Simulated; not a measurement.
# SrLiBr3: properties of a relaxed candidate

Aim: for this structure of SrLiBr3, see whether it has a gap, which orbitals make up the states near it and how charge is shared, get the carriers' masses and see how the gap depends on the functional.

Program: an electronic-structure code. Level of theory: DFT PBE, scalar-relativistic, plane waves, PAW, unless a step names another level. These are calculated values, not measurements.

1 further run of the same task is left out (set aside as unsound or not needed).

### Step 1. Starting point

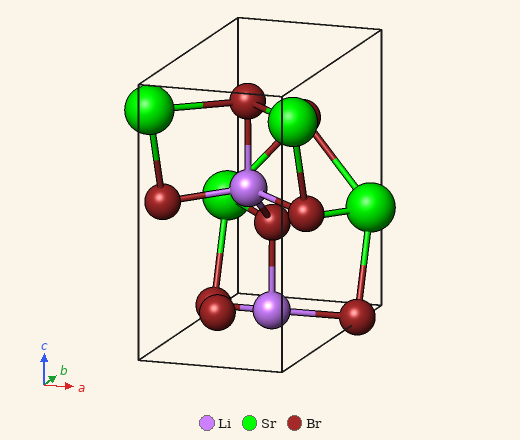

The starting structure, seen slightly off an axis (lithium purple, strontium green, bromine red). Atoms on the faces are drawn again on the opposite ones.

Coordinates:

```cif
data_structure
_symmetry_space_group_name_H-M 'P 1'
_symmetry_Int_Tables_number 1
_cell_length_a 4.4014
_cell_length_b 8.6383
_cell_length_c 8.2099
_cell_angle_alpha 90.000
_cell_angle_beta 90.000
_cell_angle_gamma 90.000
_cell_volume 312.14
loop_
_atom_site_label
_atom_site_type_symbol
_atom_site_fract_x
_atom_site_fract_y
_atom_site_fract_z
_atom_site_occupancy
Li1 Li 0.50000 0.38274 0.55361 1
Li2 Li 0.50000 0.61726 0.05361 1
Sr1 Sr 0.00000 0.89081 0.38190 1
Sr2 Sr 0.00000 0.10919 0.88190 1
Br1 Br 0.50000 0.62457 0.37056 1
Br2 Br 0.50000 0.37543 0.87056 1
Br3 Br 0.00000 0.24264 0.51628 1
Br4 Br 0.50000 0.92806 0.67756 1
Br5 Br 0.50000 0.07194 0.17756 1
Br6 Br 0.00000 0.75736 0.01628 1
```

The cell was relaxed beforehand at this level, from a generated guess; it is a trial structure. At a tolerance of 0.02 Å it has space group Pmc2_1 (No. 26); it has 31.21 Å³/atom, an uncorrected energy of -1.89 eV/atom over the elements.

### Step 2. Bands, states and charges

The input, input.yaml:

```yaml
crystal:
  lattice:
    - [4.4014000523, 0.0, 0.0]
    - [0.0, 8.638262969, 0.0]
    - [0.0, 0.0, 8.2098748307]
  atoms:
    - { symbol: Li, position: [0.5, 0.3827403305, 0.5536130373] }
    - { symbol: Li, position: [0.5, 0.6172596695, 0.0536130373] }
    - { symbol: Sr, position: [0.0, 0.8908126747, 0.3819026703] }
    - { symbol: Sr, position: [0.0, 0.1091873253, 0.8819026703] }
    - { symbol: Br, position: [0.5, 0.6245675231, 0.3705635933] }
    - { symbol: Br, position: [0.5, 0.3754324769, 0.8705635933] }
    - { symbol: Br, position: [0.0, 0.2426419392, 0.5162801406] }
    - { symbol: Br, position: [0.5, 0.928056168, 0.6775558085] }
    - { symbol: Br, position: [0.5, 0.071943832, 0.1775558085] }
    - { symbol: Br, position: [0.0, 0.7573580608, 0.0162801406] }
basis:
  ecutwfc: 420
kpoints:
  mp_grid: { grid: [6, 4, 4] }
  band_path:
    path:
      - [[0.0, 0.0, 0.0], [0.5, 0.0, 0.0], [0.5, 0.5, 0.0], [0.0, 0.5, 0.0], [0.0, 0.0, 0.0], [0.0, 0.0, 0.5], [0.5, 0.0, 0.5], [0.5, 0.5, 0.5], [0.0, 0.5, 0.5], [0.0, 0.0, 0.5]]
      - [[0.5, 0.0, 0.0], [0.5, 0.0, 0.5]]
      - [[0.0, 0.5, 0.0], [0.0, 0.5, 0.5]]
      - [[0.5, 0.5, 0.0], [0.5, 0.5, 0.5]]
    npoints: 14
hamiltonian:
  xc: pbe
scf:
  occupations: { method: gaussian, width: 0.02 }
  n_extra_bands: 25
output:
  forces: true
  stress: true
  eigenvalues: true
  populations: true
  dos: { projected: true, de: 0.02, nscf_kmesh: { grid: [9, 6, 6] } }
  bader: true
  write_density: true
  write_potential: true
  elf: true
  volumetric_format: npy
```

Command:

```console
$ dft run input.yaml --threads 1 --pin off --max-ram 2560MiB --backend cpu --events-out ev --progress --plain --runs-dir out
```

Standard output:

```text
Warning: RAYON_NUM_THREADS=1 ignored (pool sized by the plan → 1); use --threads N
scf.n_extra_bands = 25 over 34 filled bands (N_el = 68.0): the run solves 59 bands
Engine: dft, aarch64-unknown-linux-gnu
Pseudopotentials: kind: paw
Pseudopotential: Li, paw, valence charge 3, recommended cutoff 420 eV (normal), Li.paw
Pseudopotential: Sr, paw, valence charge 10, recommended cutoff 420 eV (normal), Sr.paw
Pseudopotential: Br, paw, valence charge 7, recommended cutoff 420 eV (normal), Br.paw
Functional definition: PBE
  parameter kappa = 0.804
  parameter beta = 0.06672455060314922
  exchange = pbe_x(kappa = kappa, mu = beta*pi^2/3)
  correlation = pbe_c(beta = beta)
Crystal: 10 atoms, lattice volume = 312.143 Å³
Basis set: ecut = 420 eV, 6125 PW (Γ), exchange–correlation on 60×120×120 points (8 copies of the dense FFT grid, shifted against one another)
Bands: 59, of which v1, the nominal top of the filled ones, is band 34 counted from 1 (33 counted from 0)
Symmetry: 4 space group operations
Space group: Pmc21 (ITA 26), of the structure as read, at distance tolerance 6.8e-5 Å
k-points: 36 of 96 (time reversal used)
Non-local potential: Li, projectors of the file, l = 0: 3, l = 1: 2, l = 2: 1
Non-local potential: Sr, projectors of the file, l = 0: 3, l = 1: 2, l = 2: 2
Non-local potential: Br, projectors of the file, l = 0: 2, l = 1: 2, l = 2: 2
PAW form: soft (Blöchl's): semilocal exchange-correlation on the pseudo side does not see the compensation charge
PAW one-centre angular grid: Li, 110 points (default); XC on 64 Gauss nodes
PAW one-centre angular grid: Sr, 110 points (default); XC on 64 Gauss nodes
PAW one-centre angular grid: Br, 110 points (default); XC on 64 Gauss nodes
Initial density: superposition of atomic densities (neutral atoms: chi_scale 0, normalization atom), corrected by the library's trained network
Initial wavefunctions: pseudopotential atomic-orbital guess
Functional: x = pbe(κ = 0.804, μ = 0.2195149727645171), c = pbe(β = 0.06672455060314922)
SCF iter   1: F=—  HF=-24215.772123 eV  |F-HF|=—  |Δ(HF+E_count)|=         —  Δρ=6.31e-4  dr2=9.13e-4  ethr=1.77e-3  ⟨swp⟩=11.2  Hψ=13305  notcnv=0  defer=191
preconditioner: auto → Resta (q_TF=auto, 2.116 Å⁻¹)  ε∞=2.3  [insulator: Δε(μ)=4.260 eV  Ē_g=14.096 eV  σ=0.020 eV  W_gap=1.00  n_scr=50 (ndim 8)  ℏωp=16.3 eV  f_vac=0.092  D(μ)=0.00/eV (n_scr^D=0)  ε∞_Penn≈2.3]
SCF iter   2: F=—  HF=-24215.776105 eV  |F-HF|=—  |Δ(HF+E_count)|=   3.98e-3  Δρ=3.56e-4  dr2=2.70e-4  ethr=1.34e-6  ⟨swp⟩=3.9  Hψ=5184  notcnv=0  defer=667
SCF iter   3: F=—  HF=-24215.776683 eV  |F-HF|=—  |Δ(HF+E_count)|=   5.78e-4  Δρ=6.75e-5  dr2=1.56e-5  ethr=3.97e-7  ⟨swp⟩=2.0  Hψ=2689  notcnv=0  defer=667
SCF iter   4: F=—  HF=-24215.776541 eV  |F-HF|=—  |Δ(HF+E_count)|=   1.42e-4  Δρ=1.93e-5  dr2=1.11e-6  ethr=2.29e-8  ⟨swp⟩=2.0  Hψ=2671  notcnv=0  defer=667
SCF iter   5: F=—  HF=-24215.776542 eV  |F-HF|=—  |Δ(HF+E_count)|=   1.15e-6  Δρ=6.64e-6  dr2=1.81e-7  ethr=1.63e-9  ⟨swp⟩=2.0  Hψ=2491  notcnv=0  defer=667
SCF iter   6: F=-24215.776542 eV  HF=-24215.776542 eV  |F-HF|=4.37e-9  |Δ(HF+E_count)|=   1.41e-7  Δρ=1.31e-6  dr2=8.76e-9  ethr=1.47e-10  ⟨swp⟩=20.3  Hψ=18701  notcnv=0
SCF 1 converged in 6 iterations: F = -24215.776542 eV  dr2 = 8.76e-9
NSCF: frozen V_eff on 172 k-points
NSCF: frozen V_eff on 80 k-points
SCF converged after 6 iterations
Free energy (F): -24215.776542 eV
Harris-Foulkes:  -24215.776542 eV  (|F-HF|=4.37e-9)
Internal energy: -24215.776542 eV  (E = F + TS)
E sigma→0 (E₀):  -24215.776542 eV
Fermi energy:    4.127369 eV
--- Per-component energies (eV) ---
  E_band       = -564.317894
  E_kinetic    = 1334.742924
  E_local      = -3450.105063  (includes V_loc(G=0)·N_el)
  E_nonlocal   = 758.909780
  E_hartree    = 972.593087
  E_xc         = -1958.138303
  E_vxc        = -976.822936  (∫ρ·V_xc dr)
  E_paw        = -18910.920377  (= ΣΔE_a)
  E_vpaw       = -176.229469  (= ΣTr[D̂ρ^β])
  E_aug_tail   = 0.000023  (compensation charges beyond the density's cutoff)
  E_ewald      = -2962.858613
  E_smearing   = -0.000000  (= −TS)
  E_closure    = -0.000000  (closes the sum)
  Σ components = -24215.776542   (vs F -24215.776542, Δ=0.00e0)
--- Forces (eV/Å), atoms counted from 1 ---
  atom   1  Li    -0.00000000    -0.00050504     0.00009732
  atom   2  Li     0.00000000     0.00050504     0.00009732
  atom   3  Sr    -0.00000000    -0.00003704    -0.00237864
  atom   4  Sr     0.00000000     0.00003704    -0.00237864
  atom   5  Br     0.00000000    -0.00610640     0.00769488
  atom   6  Br     0.00000000     0.00610640     0.00769488
  atom   7  Br     0.00000000     0.00105524    -0.00302459
  atom   8  Br     0.00000000     0.00111837    -0.00242674
  atom   9  Br     0.00000000    -0.00111837    -0.00242674
  atom  10  Br    -0.00000000    -0.00105524    -0.00302459
  max |Σ_I F_I| component: 7.56e-5 eV/Å
--- Stress (GPa, compression-positive) ---
       -0.009146       0.000000       0.000000
        0.000000      -0.006302       0.000000
        0.000000       0.000000      -0.004614
  P = ⅓ Tr σ = -0.0067 GPa (-0.067 kbar)
--- Band table (eV; the first three rows and the last of 36) ---
  k-point 0: bands = ["-42.1576", "-42.1576", "-31.7346", "-31.7319", "-13.8666", "-13.7871", "-13.7685", "-13.7119", "-13.7040", "-13.6926", "-11.2704", "-10.9535", "-10.8544", "-10.8488", "-10.7735", "-10.6916", "-0.6410", "-0.3104", "-0.1323", "0.4147", "0.5310", "0.5419", "0.6857", "0.6955", "0.8151", "0.9084", "0.9286", "1.0196", "1.3312", "1.5155", "1.5285", "1.6287", "1.8386", "1.9452", "6.2586", "6.5406", "7.1327", "7.5955", "7.6605", "7.9862", "8.3065", "8.4548", "8.5315", "8.8184", "8.9422", "9.1555", "9.4397", "9.4987", "9.6673", "9.9470", "10.3905", "10.6546", "10.7290", "10.9194", "11.2581", "11.7104", "11.8673", "12.1146", "12.1624"]
  k-point 1: bands = ["-42.1576", "-42.1576", "-31.7342", "-31.7323", "-13.8581", "-13.8022", "-13.7580", "-13.7178", "-13.7023", "-13.6943", "-11.2248", "-10.9986", "-10.8629", "-10.8564", "-10.7495", "-10.6999", "-0.5808", "-0.2916", "0.0260", "0.2116", "0.4069", "0.5460", "0.6493", "0.6499", "0.8968", "0.9419", "1.0016", "1.0578", "1.3904", "1.4218", "1.4717", "1.5997", "1.8753", "1.8940", "6.5078", "6.7958", "7.0961", "7.6080", "7.6128", "8.0714", "8.1481", "8.4130", "8.5890", "8.7387", "8.8977", "8.9501", "9.1577", "9.4175", "9.6530", "9.7245", "10.2481", "10.7890", "10.8127", "11.1586", "11.3348", "11.7379", "11.9367", "11.9412", "12.4097"]
  k-point 2: bands = ["-42.1576", "-42.1576", "-31.7332", "-31.7332", "-13.8332", "-13.8332", "-13.7358", "-13.7358", "-13.6983", "-13.6983", "-11.1133", "-11.1133", "-10.8620", "-10.8620", "-10.7207", "-10.7207", "-0.3999", "-0.3999", "0.1386", "0.1386", "0.4438", "0.4438", "0.5887", "0.5887", "0.9681", "0.9681", "1.0600", "1.0600", "1.3292", "1.3292", "1.5096", "1.5096", "1.9123", "1.9123", "6.8688", "6.8688", "7.4788", "7.4788", "7.6791", "7.6791", "8.2683", "8.2683", "8.5354", "8.5354", "8.8988", "8.8988", "9.0712", "9.0712", "9.6735", "9.6735", "10.5674", "10.5674", "10.9524", "10.9524", "11.4568", "11.4568", "12.0293", "12.0293", "12.9398"]
  k-point 35: bands = ["-42.1575", "-42.1575", "-31.7296", "-31.7296", "-13.8601", "-13.8601", "-13.7662", "-13.7662", "-13.7039", "-13.7039", "-10.9558", "-10.9558", "-10.8633", "-10.8633", "-10.7636", "-10.7636", "-0.4273", "-0.4273", "-0.2481", "-0.2481", "0.1525", "0.1525", "0.4076", "0.4076", "0.6411", "0.6411", "0.9749", "0.9749", "1.2971", "1.2971", "1.5708", "1.5708", "1.6158", "1.6158", "7.5499", "7.5499", "8.1669", "8.1669", "8.4284", "8.4284", "8.4828", "8.4828", "9.0465", "9.0465", "9.5220", "9.5220", "9.8678", "9.8678", "10.1639", "10.1639", "10.3672", "10.3672", "11.3627", "11.3627", "11.7815", "11.7815", "12.2490", "12.2490", "12.2576"]
--- Löwdin populations: 10 sites ---
  site symbol       q [e]
     0     Li      2.3793
     1     Li      2.3793
     2     Sr      8.4065
     3     Sr      8.4065
     4     Br      7.6265
     5     Br      7.6265
     6     Br      7.6283
     7     Br      7.6732
     8     Br      7.6732
     9     Br      7.6283
  spilling = 0.008419 (of n_electrons = 68.000000)
--- Bader charges: 10 sites ---
  site symbol  charge [e]  shift [e]
     0     Li      0.8882     0.0005
     1     Li      0.8882     0.0005
     2     Sr      1.5675     0.0000
     3     Sr      1.5675     0.0000
     4     Br     -0.8327     0.0002
     5     Br     -0.8327     0.0002
     6     Br     -0.8323     0.0003
     7     Br     -0.7906     0.0000
     8     Br     -0.7906     0.0000
     9     Br     -0.8323     0.0003
  estimated error of the sums over rays = 2.4e-4 e
```

Wall time 6.8 min (1 thread of Arm Neoverse V2, shared host); peak memory 1.7 GiB.

By site:

```
atom  Löwdin electrons  Bader charge (e)  Bader volume (Å³)
 Li1              2.38             +0.89                4.2
 Li2              2.38             +0.89                4.2
 Sr3              8.41             +1.57               20.1
 Sr4              8.41             +1.57               20.1
 Br5              7.63             -0.83               44.1
 Br6              7.63             -0.83               44.1
 Br7              7.63             -0.83               40.5
 Br8              7.67             -0.79               39.2
 Br9              7.67             -0.79               39.2
Br10              7.63             -0.83               40.5
```

The Löwdin counts miss 0.57 of the 68 electrons, which the atomic orbitals do not span, so they are no charges.

From bands.tsv, the levels nearest the gap at the path's corners, in eV from the valence-band top:

```
point  band 31  band 32  band 33  band 34  band 35  band 36  band 37  band 38
    Γ    -0.48    -0.38    -0.17    -0.06     4.25     4.54     5.13     5.59
    X    -0.59    -0.52    -0.39    -0.15     5.42     5.54     5.92     6.26
    S    -0.73    -0.64    -0.59    -0.11     5.56     5.59     5.97     6.11
    Y    -0.46    -0.45    -0.36    -0.09     4.39     5.10     5.18     5.51
    Γ    -0.48    -0.38    -0.17    -0.06     4.25     4.54     5.13     5.59
    Z    -0.49    -0.49    -0.09    -0.09     4.86     4.86     5.47     5.47
    U    -0.58    -0.58    -0.41    -0.41     5.82     5.82     6.07     6.07
    R    -0.43    -0.43    -0.39    -0.39     5.54     5.54     6.16     6.16
    T    -0.47    -0.47    -0.01    -0.01     4.86     4.86     5.48     5.48
    Z    -0.49    -0.49    -0.09    -0.09     4.86     4.86     5.47     5.47
    X    -0.59    -0.52    -0.39    -0.15     5.42     5.54     5.92     6.26
    U    -0.58    -0.58    -0.41    -0.41     5.82     5.82     6.07     6.07
    Y    -0.46    -0.45    -0.36    -0.09     4.39     5.10     5.18     5.51
    T    -0.47    -0.47    -0.01    -0.01     4.86     4.86     5.48     5.48
    S    -0.73    -0.64    -0.59    -0.11     5.56     5.59     5.97     6.11
    R    -0.43    -0.43    -0.39    -0.39     5.54     5.54     6.16     6.16
```

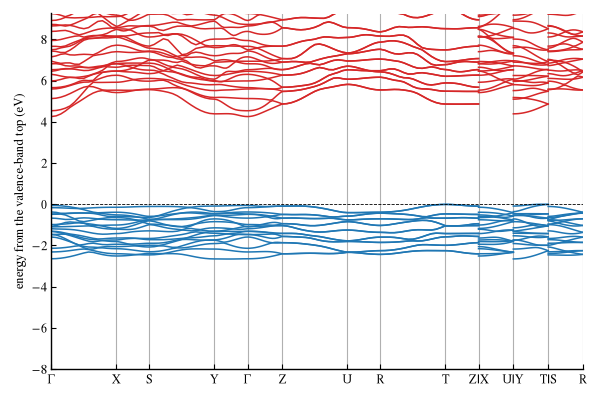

Bands along the path; filled bands blue, empty bands red. Deeper bands lie below the window drawn.

Counts of states by energy window (eV from the valence-band top), total and by projection:

```csv
from,to,total,Sr 5s,Br 4p
-2,-1,14.38,0.10,13.76
-1,0,15.20,0.03,14.83
0,1,0.02,0.00,0.02
1,2,0.00,0.00,0.00
2,3,0.00,0.00,0.00
3,4,0.00,0.00,0.00
4,5,0.95,0.11,0.03
5,6,7.71,0.74,0.20
6,7,12.37,0.89,0.34
7,8,8.46,0.58,0.31
8,9,7.45,0.28,0.16
9,10,10.31,0.22,0.18
```

Below -2 eV lie 38 or so more states.

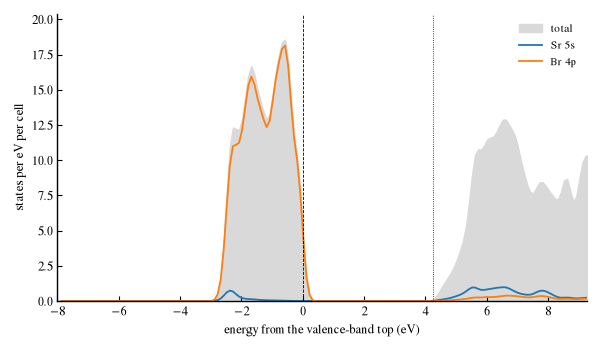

Total and projected density of states, smoothed over about 0.40 eV. The dotted line marks the lowest empty level found on the path.

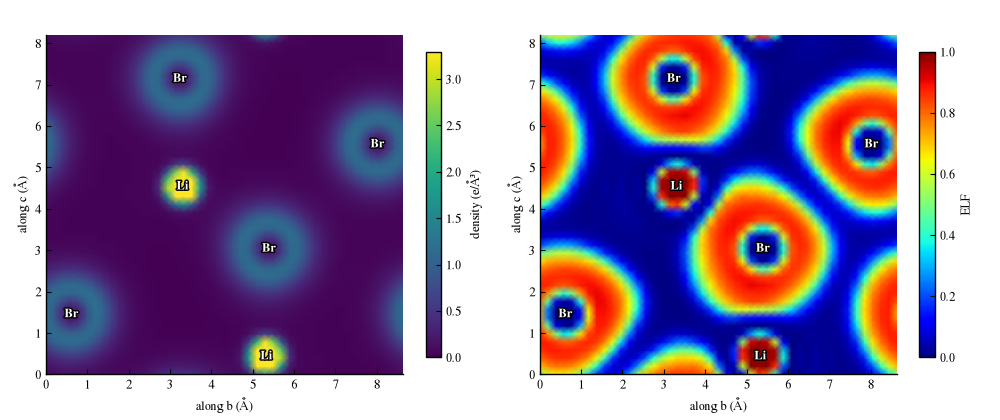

Density (left) and ELF (right) in a lattice plane of the grid's cell (edges 8.64 and 8.21 Å, at 0.500 of the third edge), which holds Li and Br. Only atoms in the plane are labelled; the density scale stops at 3.29 e/Å³. Both are smooth fields of the valence electrons: close to the nuclei they are not physical.

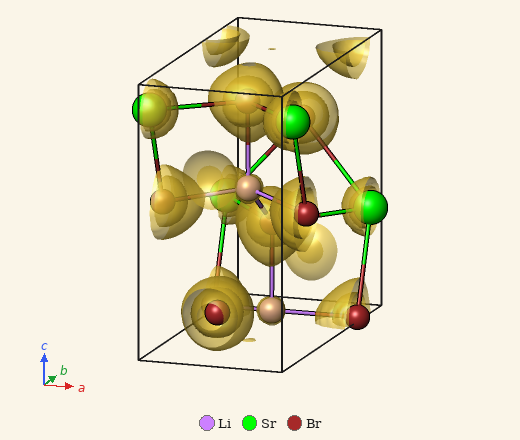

Surface of ELF = 0.85, drawn in one cell.

The highest ELF values outside the cores: 0.91 in the shell around Br, 0.9 Å from Br.

### Step 3. Band edges anywhere in the zone

The input, input.yaml:

```yaml
crystal:
  lattice:
    - [4.4014000523, 0.0, 0.0]
    - [0.0, 8.638262969, 0.0]
    - [0.0, 0.0, 8.2098748307]
  atoms:
    - { symbol: Li, position: [0.5, 0.3827403305, 0.5536130373] }
    - { symbol: Li, position: [0.5, 0.6172596695, 0.0536130373] }
    - { symbol: Sr, position: [0.0, 0.8908126747, 0.3819026703] }
    - { symbol: Sr, position: [0.0, 0.1091873253, 0.8819026703] }
    - { symbol: Br, position: [0.5, 0.6245675231, 0.3705635933] }
    - { symbol: Br, position: [0.5, 0.3754324769, 0.8705635933] }
    - { symbol: Br, position: [0.0, 0.2426419392, 0.5162801406] }
    - { symbol: Br, position: [0.5, 0.928056168, 0.6775558085] }
    - { symbol: Br, position: [0.5, 0.071943832, 0.1775558085] }
    - { symbol: Br, position: [0.0, 0.7573580608, 0.0162801406] }
basis:
  ecutwfc: 420
kpoints:
  mp_grid: { grid: [6, 4, 4] }
  band_path: { path: [VBM, CBM], npoints: 2 }
hamiltonian:
  xc: pbe
scf:
  occupations: { method: gaussian, width: 0.02 }
output:
  forces: false
  stress: false
  eigenvalues: true
checkpoint:
  read: start.run
  write: ck
  compress: false
  write_wavefunctions: false
  write_every: 100000
```

Command:

```console
$ dft run input.yaml --threads 1 --pin off --max-ram 2560MiB --backend cpu --events-out ev --progress --plain --runs-dir out
```

Standard output (excerpt; [...] marks lines left out):

```text
[...]
SCF converged after 3 iterations
Free energy (F): -24215.777081 eV
[...]
E sigma→0 (E₀):  -24215.777081 eV
Fermi energy:    4.127414 eV
[...]
--- Band table (eV; the first three rows and the last of 36) ---
[...]
```

Run time: 3.3 min. Hardware: 1 thread of Arm Neoverse V2, shared host; peak memory 0.67 GiB.

start.run is the saved state of the run that this one goes on from.

(Continued in part 2 of 2.)
